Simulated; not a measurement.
```sh
dft run in.yaml --threads 2 --pin off --events-out ev --progress --plain --max-ram 4352MiB
```

```yaml
crystal:
  periodic: [false, false, false]
  atoms:
    - {symbol: O, position_ang: [-0.771051, 0.508456, -0.478255]}
    - {symbol: C, position_ang: [0.039539, -0.359630, 0.178663]}
    - {symbol: Si, position_ang: [0.985241, -1.443120, 0.977749]}
    - {symbol: H, position_ang: [-0.253730, 1.294296, -0.678156]}
basis:
  gaussian: {orbitals: "def2-TZVPPD.json"}
total_charge: -1
hamiltonian: {xc: pbe, dispersion: d4}
```

Work out the structure from the coordinates.

Formula CHOSi(-). SMILES: `OC#[Si-]`. All atoms lie on one plane. Coordination: 1 O bent; 1 C linear.

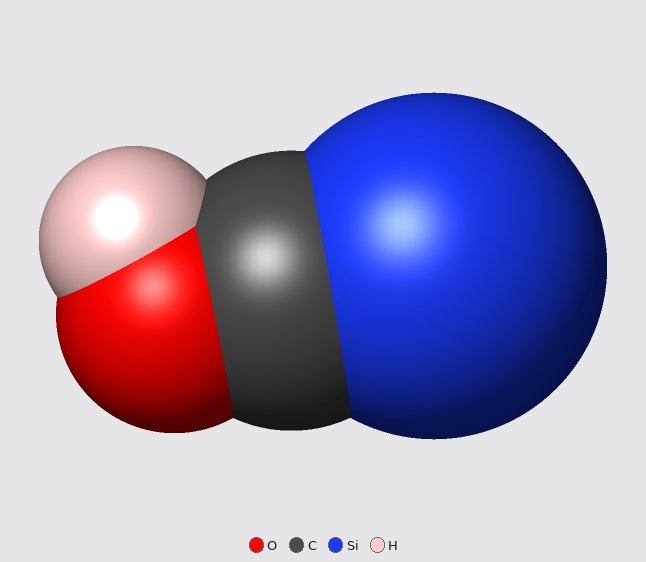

Time and hardware: the PBE-D4/def2-TZVPPD run behind this (4 atoms in its input) took 1.1 s of wall time on 2 threads of Arm Neoverse V2. The host was shared, so the time is rough. The program was a development build.
